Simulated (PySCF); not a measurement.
**CH₉NSi₄ (SMILES N#C[SiH2][SiH2][SiH2][SiH3]): density, localisation and related maps**

Input

```
{"job": {"kind": "nmr", "xc": "PBE0", "basis": "pcSseg-1"}, "charge": 0, "multiplicity": 1}
N     -1.957363     1.307138     1.877467
C     -1.967066     1.014331     0.754542
Si    -1.876072     0.482701    -1.029257
Si    -0.428587    -1.373806    -1.078329
Si     0.982528    -1.142687     0.782243
Si     1.977188     0.980636     0.668469
H     -1.328489     1.648007    -1.780806
H     -3.271777     0.196146    -1.466323
H     -1.239695    -2.629721    -1.038955
H      0.338022    -1.330405    -2.362430
H      0.144964    -1.274352     2.012580
H      2.025808    -2.215571     0.781833
H      3.113557     0.929711    -0.302940
H      0.980927     1.977791     0.171016
H      2.487410     1.413007     2.003372
```

Launched as:

```sh
OMP_NUM_THREADS=1 python probes_run.py task.json out
```

Geometry: PBE0-D3(BJ)/def2-SVP.

Theory: PBE0/pcSseg-1, SCF density, gas phase, non-relativistic in PySCF.

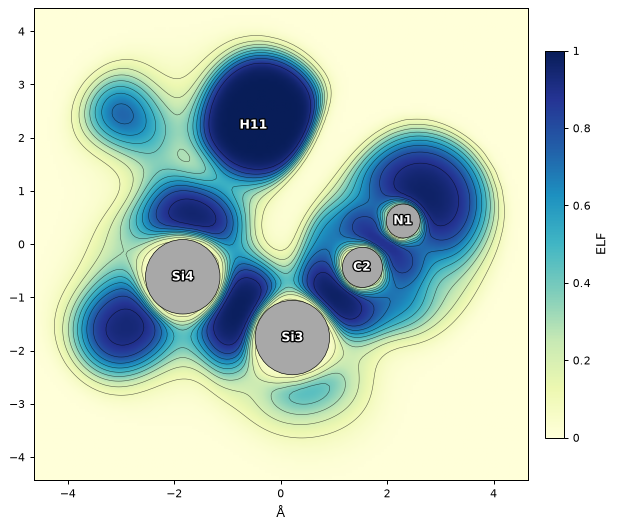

Figure 1. Electron localisation function on the plane of atoms C2, Si3 and Si4. Grey discs cover the atomic cores.

Question: Interpret the plot.

Answer: Atoms in the plane: N, C, Si and H. C–N (1.16 Å): the ELF peaks at about 0.90 between the atoms (a short, multiple covalent bond). C–Si (1.86 Å): the ELF peaks at about 1 between the atoms: localised, covalent bonding. Si–Si (2.35 Å): the ELF peaks at about 1 between the atoms (a covalent bond). The ELF also peaks beside N1, away from the bonds: lone-pair regions.

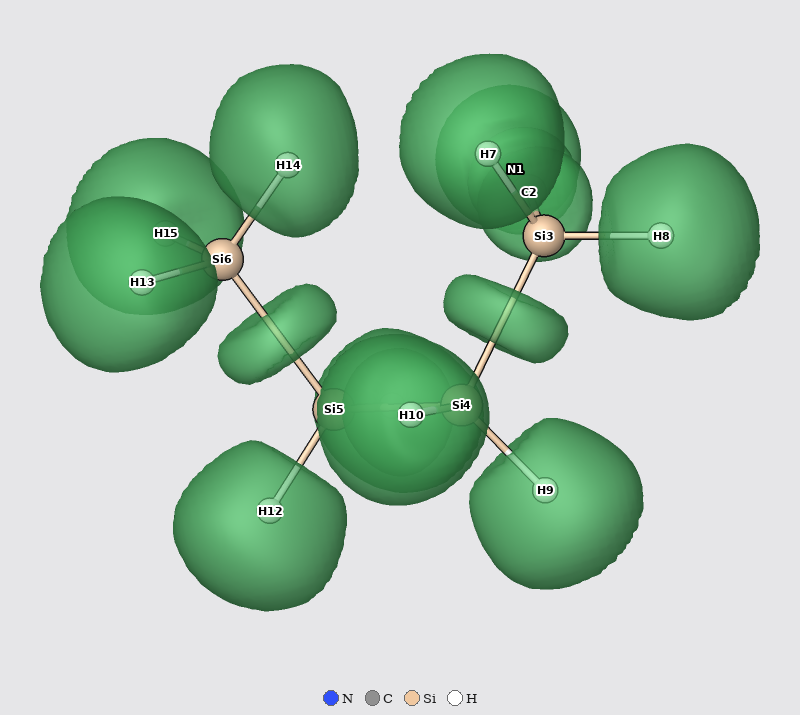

Figure 2. Isosurface of the electron localisation function at 0.8 (green), seen at a tilt. Only the valence region is drawn (cores and ρ < 0.01 e/Å³ removed).

Question: What do the ELF domains correspond to?

Answer: The ELF exceeds this value in one region between bonded C–N atoms (shared pairs), one region between bonded C–Si atoms (shared pairs), three regions between bonded Si–Si atoms (shared pairs), nine regions around hydrogen nuclei and one lobe on N, pointing away from the bonds (lone pairs).

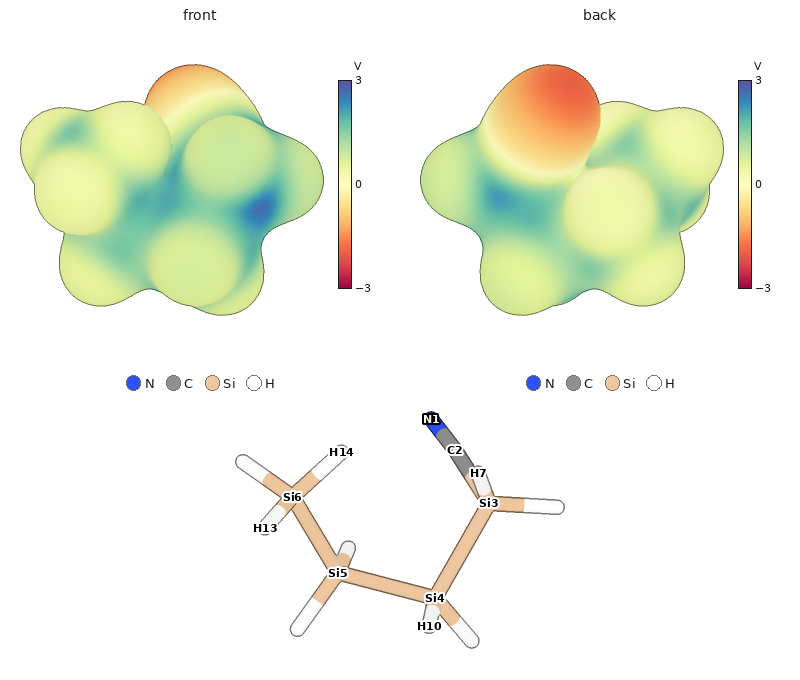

Figure 3. The electrostatic potential painted on the density surface at 0.004 e/bohr³, seen from the front and from behind; the colour scale runs from red (negative) to blue (positive). The bare structure is drawn below in the same view.

Question: Where is the surface potential most negative and most positive?

Answer: The most negative region (about −1.9 V, or −44 kcal/mol for a unit charge) lies over N1, the most positive (about +2.5 V, or +58 kcal/mol for a unit charge) over Si3. N1 is a likely acceptor of a hydrogen bond.

Timing: the PBE0/pcSseg-1 NMR shielding run behind this (15 atoms in its input) took 28 s of wall time on one thread of Arm Neoverse V2, with a peak memory of 0.99 GiB. The host was shared, so the time is rough.
